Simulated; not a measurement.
Molecular dynamics, with input and output: AlSiH4ClO2 (part 1 of 5)

System: AlSiH4ClO2.
Method: RHF/6-31G*.

It belongs to a series of runs on one base structure; here: dynamics from the start. Figures and captions count atoms from 1; the log counts them from 0 in places.

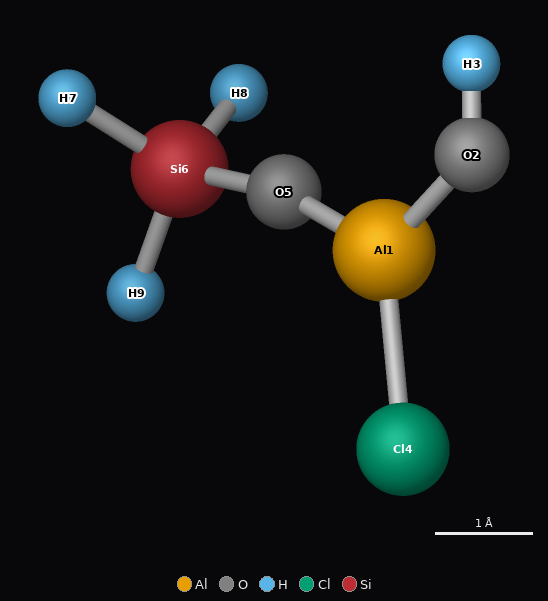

Figure 1. The starting structure (ball-and-stick view, seen at a tilt; atoms are numbered from 1 in the order of the input). Sticks mark near contacts. Bond lengths as drawn: Al–Cl 2.09 Å, Al–O 1.67 to 1.68 Å, H–O 0.94 Å, H–Si 1.47 Å and O–Si 1.63 Å.

## Input file
```yaml
crystal:
  periodic: [false, false, false]
  atoms:
    - { symbol: Al, position_ang: [-0.012289, -0.089499, 0.213384] }
    - { symbol: O, position_ang: [0.356802, 0.376685, 1.783768] }
    - { symbol: H, position_ang: [-0.22544, 0.303682, 2.523769] }
    - { symbol: Cl, position_ang: [1.45499, 0.179669, -1.249749] }
    - { symbol: O, position_ang: [-1.492504, -0.749859, -0.200793] }
    - { symbol: Si, position_ang: [-2.787509, -1.411366, -0.938777] }
    - { symbol: H, position_ang: [-3.069735, -2.737677, -0.359229] }
    - { symbol: H, position_ang: [-3.96678, -0.546722, -0.748248] }
    - { symbol: H, position_ang: [-2.540136, -1.566614, -2.383925] }
basis:
  gaussian: { orbitals: "6-31G*" }
hamiltonian:
  xc: hf
md:
  timestep: 0.5
  n_steps: 150
  ensemble: nvt_langevin
  temperature: 1000.0
  initial_velocities: maxwell_boltzmann
  seed: 962302
  friction: 0.001
  temperature_schedule:
    - { n_steps: 37, end_temperature: 1000.0 }
    - { n_steps: 113, end_temperature: 2000.0 }
```

Run on 2 threads of Arm Neoverse V2, 24 GiB of memory available, shared host.

Launched with:
```bash
dft run input.yaml --threads 2 --pin off --max-ram 3072MiB --backend cpu --events-out ev --progress --plain --runs-dir out
```

## Log
```
Engine: dft, aarch64-unknown-linux-gnu
Functional definition: HF
  exchange = exact_x
  correlation = 0
938 factors; integrals over basis functions are off by at most 7.0e-4 eV
mean field evaluation 1: about -31086.7278 eV, gradient 4.9e1 eV
mean field evaluation 2: about -31086.7890 eV, gradient 4.9e1 eV
mean field evaluation 4: about -31091.3304 eV, gradient 2.8e0 eV
mean field evaluation 8: about -31091.3667 eV, gradient 2.5e-1 eV
mean field -31091.36688326 eV, -1142.5866584743 hartree, gradient 4.9e-5 eV, S^2 0.000000; 0 other end points of the search recorded, 0 dependent functions left out
the calculation of the forces begins
reference -31091.36688326 eV, -1142.5866584743 hartree; 32, 32 occupied and 63, 63 virtual orbitals, 938 factors
md step     0: t =     0.00 fs  T =   888.9 K (target 1000.0 K)  F+E_penalty+E_count = -31091.36688326 eV  E_kin = 1.034080 eV  (36 SCF iters)
these checks for a lower state are left out or cut short: starts, cluster_reference, orbital_swaps, neighbouring_geometries, increment
938 factors; integrals over basis functions are off by at most 7.3e-4 eV
mean field evaluation 16: about -31091.3405 eV, gradient 3.8e-1 eV
mean field -31091.34087086 eV, -1142.5857025363 hartree, gradient 1.4e-5 eV, S^2 0.000000; 0 other end points of the search recorded, 0 dependent functions left out
the calculation of the forces begins
reference -31091.34087086 eV, -1142.5857025363 hartree; 32, 32 occupied and 63, 63 virtual orbitals, 938 factors
md step     1: t =     0.50 fs  T =   867.6 K (target 1000.0 K)  F+E_penalty+E_count = -31091.34087086 eV  E_kin = 1.009266 eV  (33 SCF iters)
[... from here on the SCF iterations and repeated set-up lines of each step are left out, up to the last step ...]
md step     2: t =     1.00 fs  T =   796.9 K (target 1000.0 K)  F+E_penalty+E_count = -31091.26712199 eV  E_kin = 0.927074 eV  (33 SCF iters)
md step     3: t =     1.50 fs  T =   711.1 K (target 1000.0 K)  F+E_penalty+E_count = -31091.16192865 eV  E_kin = 0.827206 eV  (34 SCF iters)
md step     4: t =     2.00 fs  T =   607.9 K (target 1000.0 K)  F+E_penalty+E_count = -31091.05076471 eV  E_kin = 0.707154 eV  (34 SCF iters)
md step     5: t =     2.50 fs  T =   537.7 K (target 1000.0 K)  F+E_penalty+E_count = -31090.95809643 eV  E_kin = 0.625477 eV  (34 SCF iters)
md step     6: t =     3.00 fs  T =   488.1 K (target 1000.0 K)  F+E_penalty+E_count = -31090.90207629 eV  E_kin = 0.567775 eV  (34 SCF iters)
md step     7: t =     3.50 fs  T =   474.5 K (target 1000.0 K)  F+E_penalty+E_count = -31090.88755945 eV  E_kin = 0.551963 eV  (34 SCF iters)
md step     8: t =     4.00 fs  T =   487.7 K (target 1000.0 K)  F+E_penalty+E_count = -31090.90831784 eV  E_kin = 0.567337 eV  (34 SCF iters)
md step     9: t =     4.50 fs  T =   529.6 K (target 1000.0 K)  F+E_penalty+E_count = -31090.95258469 eV  E_kin = 0.616066 eV  (34 SCF iters)
md step    10: t =     5.00 fs  T =   560.4 K (target 1000.0 K)  F+E_penalty+E_count = -31091.00462391 eV  E_kin = 0.651913 eV  (34 SCF iters)
md step    11: t =     5.50 fs  T =   614.2 K (target 1000.0 K)  F+E_penalty+E_count = -31091.05272716 eV  E_kin = 0.714477 eV  (33 SCF iters)
md step    12: t =     6.00 fs  T =   660.1 K (target 1000.0 K)  F+E_penalty+E_count = -31091.08950280 eV  E_kin = 0.767864 eV  (34 SCF iters)
md step    13: t =     6.50 fs  T =   693.8 K (target 1000.0 K)  F+E_penalty+E_count = -31091.10931911 eV  E_kin = 0.807131 eV  (33 SCF iters)
md step    14: t =     7.00 fs  T =   696.0 K (target 1000.0 K)  F+E_penalty+E_count = -31091.10783065 eV  E_kin = 0.809733 eV  (32 SCF iters)
md step    15: t =     7.50 fs  T =   663.3 K (target 1000.0 K)  F+E_penalty+E_count = -31091.08316581 eV  E_kin = 0.771641 eV  (33 SCF iters)
md step    16: t =     8.00 fs  T =   616.2 K (target 1000.0 K)  F+E_penalty+E_count = -31091.03770519 eV  E_kin = 0.716858 eV  (33 SCF iters)
md step    17: t =     8.50 fs  T =   555.9 K (target 1000.0 K)  F+E_penalty+E_count = -31090.97563283 eV  E_kin = 0.646705 eV  (33 SCF iters)
md step    18: t =     9.00 fs  T =   484.2 K (target 1000.0 K)  F+E_penalty+E_count = -31090.90491208 eV  E_kin = 0.563259 eV  (33 SCF iters)
md step    19: t =     9.50 fs  T =   427.1 K (target 1000.0 K)  F+E_penalty+E_count = -31090.83758827 eV  E_kin = 0.496841 eV  (34 SCF iters)
md step    20: t =    10.00 fs  T =   388.2 K (target 1000.0 K)  F+E_penalty+E_count = -31090.78746957 eV  E_kin = 0.451653 eV  (26 SCF iters)
md step    21: t =    10.50 fs  T =   368.2 K (target 1000.0 K)  F+E_penalty+E_count = -31090.76298233 eV  E_kin = 0.428360 eV  (36 SCF iters)
md step    22: t =    11.00 fs  T =   371.5 K (target 1000.0 K)  F+E_penalty+E_count = -31090.76747494 eV  E_kin = 0.432189 eV  (26 SCF iters)
md step    23: t =    11.50 fs  T =   399.4 K (target 1000.0 K)  F+E_penalty+E_count = -31090.80157612 eV  E_kin = 0.464618 eV  (26 SCF iters)
md step    24: t =    12.00 fs  T =   454.6 K (target 1000.0 K)  F+E_penalty+E_count = -31090.85885162 eV  E_kin = 0.528799 eV  (26 SCF iters)
md step    25: t =    12.50 fs  T =   523.4 K (target 1000.0 K)  F+E_penalty+E_count = -31090.93428157 eV  E_kin = 0.608883 eV  (34 SCF iters)
md step    26: t =    13.00 fs  T =   603.2 K (target 1000.0 K)  F+E_penalty+E_count = -31091.01820125 eV  E_kin = 0.701698 eV  (34 SCF iters)
md step    27: t =    13.50 fs  T =   656.4 K (target 1000.0 K)  F+E_penalty+E_count = -31091.09611030 eV  E_kin = 0.763587 eV  (33 SCF iters)
md step    28: t =    14.00 fs  T =   729.9 K (target 1000.0 K)  F+E_penalty+E_count = -31091.15560516 eV  E_kin = 0.849116 eV  (34 SCF iters)
md step    29: t =    14.50 fs  T =   747.8 K (target 1000.0 K)  F+E_penalty+E_count = -31091.18342328 eV  E_kin = 0.869930 eV  (33 SCF iters)
md step    30: t =    15.00 fs  T =   730.5 K (target 1000.0 K)  F+E_penalty+E_count = -31091.17015197 eV  E_kin = 0.849815 eV  (33 SCF iters)
md step    31: t =    15.50 fs  T =   702.6 K (target 1000.0 K)  F+E_penalty+E_count = -31091.11515533 eV  E_kin = 0.817337 eV  (33 SCF iters)
md step    32: t =    16.00 fs  T =   632.5 K (target 1000.0 K)  F+E_penalty+E_count = -31091.02822046 eV  E_kin = 0.735754 eV  (33 SCF iters)
md step    33: t =    16.50 fs  T =   549.4 K (target 1000.0 K)  F+E_penalty+E_count = -31090.93048955 eV  E_kin = 0.639164 eV  (34 SCF iters)
md step    34: t =    17.00 fs  T =   473.8 K (target 1000.0 K)  F+E_penalty+E_count = -31090.84787242 eV  E_kin = 0.551224 eV  (34 SCF iters)
md step    35: t =    17.50 fs  T =   431.2 K (target 1000.0 K)  F+E_penalty+E_count = -31090.80206911 eV  E_kin = 0.501677 eV  (26 SCF iters)
md step    36: t =    18.00 fs  T =   429.9 K (target 1000.0 K)  F+E_penalty+E_count = -31090.80334878 eV  E_kin = 0.500079 eV  (26 SCF iters)
md step    37: t =    18.50 fs  T =   460.2 K (target 1000.0 K)  F+E_penalty+E_count = -31090.84609766 eV  E_kin = 0.535405 eV  (25 SCF iters)
md step    38: t =    19.00 fs  T =   519.0 K (target 1004.4 K)  F+E_penalty+E_count = -31090.91433603 eV  E_kin = 0.603828 eV  (34 SCF iters)
md step    39: t =    19.50 fs  T =   585.1 K (target 1013.3 K)  F+E_penalty+E_count = -31090.98756845 eV  E_kin = 0.680613 eV  (33 SCF iters)
md step    40: t =    20.00 fs  T =   630.3 K (target 1022.1 K)  F+E_penalty+E_count = -31091.04907741 eV  E_kin = 0.733199 eV  (33 SCF iters)
md step    41: t =    20.50 fs  T =   673.2 K (target 1031.0 K)  F+E_penalty+E_count = -31091.08996843 eV  E_kin = 0.783204 eV  (33 SCF iters)
md step    42: t =    21.00 fs  T =   689.1 K (target 1039.8 K)  F+E_penalty+E_count = -31091.10605995 eV  E_kin = 0.801713 eV  (35 SCF iters)
md step    43: t =    21.50 fs  T =   691.7 K (target 1048.7 K)  F+E_penalty+E_count = -31091.10140115 eV  E_kin = 0.804631 eV  (33 SCF iters)
md step    44: t =    22.00 fs  T =   692.9 K (target 1057.5 K)  F+E_penalty+E_count = -31091.08061391 eV  E_kin = 0.806048 eV  (37 SCF iters)
md step    45: t =    22.50 fs  T =   647.3 K (target 1066.4 K)  F+E_penalty+E_count = -31091.04559032 eV  E_kin = 0.753023 eV  (32 SCF iters)
md step    46: t =    23.00 fs  T =   590.2 K (target 1075.2 K)  F+E_penalty+E_count = -31091.00029307 eV  E_kin = 0.686649 eV  (33 SCF iters)
md step    47: t =    23.50 fs  T =   541.8 K (target 1084.1 K)  F+E_penalty+E_count = -31090.94649209 eV  E_kin = 0.630338 eV  (33 SCF iters)
md step    48: t =    24.00 fs  T =   489.8 K (target 1092.9 K)  F+E_penalty+E_count = -31090.88754762 eV  E_kin = 0.569805 eV  (34 SCF iters)
md step    49: t =    24.50 fs  T =   438.0 K (target 1101.8 K)  F+E_penalty+E_count = -31090.83394430 eV  E_kin = 0.509500 eV  (33 SCF iters)
md step    50: t =    25.00 fs  T =   407.0 K (target 1110.6 K)  F+E_penalty+E_count = -31090.80078249 eV  E_kin = 0.473493 eV  (34 SCF iters)
md step    51: t =    25.50 fs  T =   412.4 K (target 1119.5 K)  F+E_penalty+E_count = -31090.80320308 eV  E_kin = 0.479719 eV  (25 SCF iters)
md step    52: t =    26.00 fs  T =   450.6 K (target 1128.3 K)  F+E_penalty+E_count = -31090.84775867 eV  E_kin = 0.524198 eV  (25 SCF iters)
md step    53: t =    26.50 fs  T =   526.2 K (target 1137.2 K)  F+E_penalty+E_count = -31090.92712465 eV  E_kin = 0.612207 eV  (34 SCF iters)
md step    54: t =    27.00 fs  T =   608.2 K (target 1146.0 K)  F+E_penalty+E_count = -31091.02408769 eV  E_kin = 0.707499 eV  (33 SCF iters)
md step    55: t =    27.50 fs  T =   677.7 K (target 1154.9 K)  F+E_penalty+E_count = -31091.11476134 eV  E_kin = 0.788355 eV  (33 SCF iters)
md step    56: t =    28.00 fs  T =   740.2 K (target 1163.7 K)  F+E_penalty+E_count = -31091.17747180 eV  E_kin = 0.861072 eV  (33 SCF iters)
md step    57: t =    28.50 fs  T =   776.0 K (target 1172.6 K)  F+E_penalty+E_count = -31091.19815896 eV  E_kin = 0.902761 eV  (33 SCF iters)
md step    58: t =    29.00 fs  T =   758.3 K (target 1181.4 K)  F+E_penalty+E_count = -31091.17129595 eV  E_kin = 0.882145 eV  (32 SCF iters)
md step    59: t =    29.50 fs  T =   705.8 K (target 1190.3 K)  F+E_penalty+E_count = -31091.10258529 eV  E_kin = 0.821084 eV  (33 SCF iters)
md step    60: t =    30.00 fs  T =   602.1 K (target 1199.1 K)  F+E_penalty+E_count = -31091.00826686 eV  E_kin = 0.700476 eV  (34 SCF iters)
md step    61: t =    30.50 fs  T =   526.6 K (target 1208.0 K)  F+E_penalty+E_count = -31090.90889532 eV  E_kin = 0.612658 eV  (34 SCF iters)
md step    62: t =    31.00 fs  T =   432.4 K (target 1216.8 K)  F+E_penalty+E_count = -31090.82575629 eV  E_kin = 0.502976 eV  (34 SCF iters)
md step    63: t =    31.50 fs  T =   398.9 K (target 1225.7 K)  F+E_penalty+E_count = -31090.77831389 eV  E_kin = 0.464102 eV  (34 SCF iters)
md step    64: t =    32.00 fs  T =   407.9 K (target 1234.5 K)  F+E_penalty+E_count = -31090.77195869 eV  E_kin = 0.474514 eV  (34 SCF iters)
md step    65: t =    32.50 fs  T =   432.5 K (target 1243.4 K)  F+E_penalty+E_count = -31090.80075003 eV  E_kin = 0.503100 eV  (34 SCF iters)
md step    66: t =    33.00 fs  T =   479.5 K (target 1252.2 K)  F+E_penalty+E_count = -31090.85194937 eV  E_kin = 0.557844 eV  (34 SCF iters)
md step    67: t =    33.50 fs  T =   538.9 K (target 1261.1 K)  F+E_penalty+E_count = -31090.90830827 eV  E_kin = 0.626876 eV  (37 SCF iters)
md step    68: t =    34.00 fs  T =   586.5 K (target 1269.9 K)  F+E_penalty+E_count = -31090.95506247 eV  E_kin = 0.682309 eV  (33 SCF iters)
md step    69: t =    34.50 fs  T =   615.3 K (target 1278.8 K)  F+E_penalty+E_count = -31090.98325898 eV  E_kin = 0.715813 eV  (33 SCF iters)
md step    70: t =    35.00 fs  T =   628.2 K (target 1287.6 K)  F+E_penalty+E_count = -31090.98818246 eV  E_kin = 0.730760 eV  (33 SCF iters)
md step    71: t =    35.50 fs  T =   616.6 K (target 1296.5 K)  F+E_penalty+E_count = -31090.97011217 eV  E_kin = 0.717354 eV  (32 SCF iters)
md step    72: t =    36.00 fs  T =   571.6 K (target 1305.3 K)  F+E_penalty+E_count = -31090.93362705 eV  E_kin = 0.664976 eV  (33 SCF iters)
md step    73: t =    36.50 fs  T =   537.3 K (target 1314.2 K)  F+E_penalty+E_count = -31090.88685897 eV  E_kin = 0.625009 eV  (32 SCF iters)
md step    74: t =    37.00 fs  T =   491.0 K (target 1323.0 K)  F+E_penalty+E_count = -31090.83765169 eV  E_kin = 0.571178 eV  (34 SCF iters)
md step    75: t =    37.50 fs  T =   439.5 K (target 1331.9 K)  F+E_penalty+E_count = -31090.79177302 eV  E_kin = 0.511336 eV  (25 SCF iters)
md step    76: t =    38.00 fs  T =   415.4 K (target 1340.7 K)  F+E_penalty+E_count = -31090.75340976 eV  E_kin = 0.483218 eV  (26 SCF iters)
md step    77: t =    38.50 fs  T =   390.8 K (target 1349.6 K)  F+E_penalty+E_count = -31090.72690292 eV  E_kin = 0.454672 eV  (26 SCF iters)
md step    78: t =    39.00 fs  T =   387.8 K (target 1358.4 K)  F+E_penalty+E_count = -31090.71770577 eV  E_kin = 0.451184 eV  (27 SCF iters)
md step    79: t =    39.50 fs  T =   398.9 K (target 1367.3 K)  F+E_penalty+E_count = -31090.72798953 eV  E_kin = 0.464095 eV  (26 SCF iters)
md step    80: t =    40.00 fs  T =   422.3 K (target 1376.1 K)  F+E_penalty+E_count = -31090.76129781 eV  E_kin = 0.491271 eV  (25 SCF iters)
md step    81: t =    40.50 fs  T =   470.5 K (target 1385.0 K)  F+E_penalty+E_count = -31090.81921356 eV  E_kin = 0.547372 eV  (26 SCF iters)
md step    82: t =    41.00 fs  T =   542.7 K (target 1393.8 K)  F+E_penalty+E_count = -31090.89727645 eV  E_kin = 0.631362 eV  (25 SCF iters)
md step    83: t =    41.50 fs  T =   608.7 K (target 1402.7 K)  F+E_penalty+E_count = -31090.98386466 eV  E_kin = 0.708127 eV  (34 SCF iters)
md step    84: t =    42.00 fs  T =   676.0 K (target 1411.5 K)  F+E_penalty+E_count = -31091.06389596 eV  E_kin = 0.786367 eV  (33 SCF iters)
md step    85: t =    42.50 fs  T =   717.7 K (target 1420.4 K)  F+E_penalty+E_count = -31091.12232715 eV  E_kin = 0.834935 eV  (33 SCF iters)
md step    86: t =    43.00 fs  T =   748.5 K (target 1429.2 K)  F+E_penalty+E_count = -31091.14641270 eV  E_kin = 0.870760 eV  (32 SCF iters)
md step    87: t =    43.50 fs  T =   736.8 K (target 1438.1 K)  F+E_penalty+E_count = -31091.12878001 eV  E_kin = 0.857092 eV  (32 SCF iters)
md step    88: t =    44.00 fs  T =   684.2 K (target 1446.9 K)  F+E_penalty+E_count = -31091.07109240 eV  E_kin = 0.795986 eV  (33 SCF iters)
md step    89: t =    44.50 fs  T =   629.1 K (target 1455.8 K)  F+E_penalty+E_count = -31090.98674526 eV  E_kin = 0.731851 eV  (33 SCF iters)
md step    90: t =    45.00 fs  T =   553.2 K (target 1464.6 K)  F+E_penalty+E_count = -31090.89911962 eV  E_kin = 0.643602 eV  (34 SCF iters)
md step    91: t =    45.50 fs  T =   508.2 K (target 1473.5 K)  F+E_penalty+E_count = -31090.83238386 eV  E_kin = 0.591247 eV  (26 SCF iters)
md step    92: t =    46.00 fs  T =   475.3 K (target 1482.3 K)  F+E_penalty+E_count = -31090.80164609 eV  E_kin = 0.552975 eV  (36 SCF iters)
md step    93: t =    46.50 fs  T =   491.1 K (target 1491.2 K)  F+E_penalty+E_count = -31090.81139020 eV  E_kin = 0.571341 eV  (26 SCF iters)
md step    94: t =    47.00 fs  T =   524.9 K (target 1500.0 K)  F+E_penalty+E_count = -31090.85302406 eV  E_kin = 0.610631 eV  (33 SCF iters)
md step    95: t =    47.50 fs  T =   572.3 K (target 1508.8 K)  F+E_penalty+E_count = -31090.90719593 eV  E_kin = 0.665785 eV  (33 SCF iters)
md step    96: t =    48.00 fs  T =   633.6 K (target 1517.7 K)  F+E_penalty+E_count = -31090.95589421 eV  E_kin = 0.737146 eV  (34 SCF iters)
md step    97: t =    48.50 fs  T =   675.5 K (target 1526.5 K)  F+E_penalty+E_count = -31090.98763257 eV  E_kin = 0.785845 eV  (33 SCF iters)
md step    98: t =    49.00 fs  T =   682.6 K (target 1535.4 K)  F+E_penalty+E_count = -31090.99996504 eV  E_kin = 0.794086 eV  (33 SCF iters)
md step    99: t =    49.50 fs  T =   669.2 K (target 1544.2 K)  F+E_penalty+E_count = -31090.99505584 eV  E_kin = 0.778507 eV  (33 SCF iters)
md step   100: t =    50.00 fs  T =   642.2 K (target 1553.1 K)  F+E_penalty+E_count = -31090.97526942 eV  E_kin = 0.747045 eV  (33 SCF iters)
md step   101: t =    50.50 fs  T =   621.1 K (target 1561.9 K)  F+E_penalty+E_count = -31090.94155505 eV  E_kin = 0.722529 eV  (33 SCF iters)
md step   102: t =    51.00 fs  T =   566.4 K (target 1570.8 K)  F+E_penalty+E_count = -31090.89256108 eV  E_kin = 0.658971 eV  (34 SCF iters)
md step   103: t =    51.50 fs  T =   498.0 K (target 1579.6 K)  F+E_penalty+E_count = -31090.83103446 eV  E_kin = 0.579367 eV  (34 SCF iters)
md step   104: t =    52.00 fs  T =   432.2 K (target 1588.5 K)  F+E_penalty+E_count = -31090.76569272 eV  E_kin = 0.502791 eV  (34 SCF iters)
md step   105: t =    52.50 fs  T =   398.3 K (target 1597.3 K)  F+E_penalty+E_count = -31090.70689512 eV  E_kin = 0.463374 eV  (34 SCF iters)
md step   106: t =    53.00 fs  T =   370.3 K (target 1606.2 K)  F+E_penalty+E_count = -31090.66841348 eV  E_kin = 0.430807 eV  (26 SCF iters)
md step   107: t =    53.50 fs  T =   357.5 K (target 1615.0 K)  F+E_penalty+E_count = -31090.66253416 eV  E_kin = 0.415840 eV  (26 SCF iters)
md step   108: t =    54.00 fs  T =   387.6 K (target 1623.9 K)  F+E_penalty+E_count = -31090.69387699 eV  E_kin = 0.450911 eV  (26 SCF iters)
```

Time and hardware: the run behind this (9 atoms in its input) took 3.1 min on 2 threads of Arm Neoverse V2. The machine was shared, so the time is rough. The program was a development build.
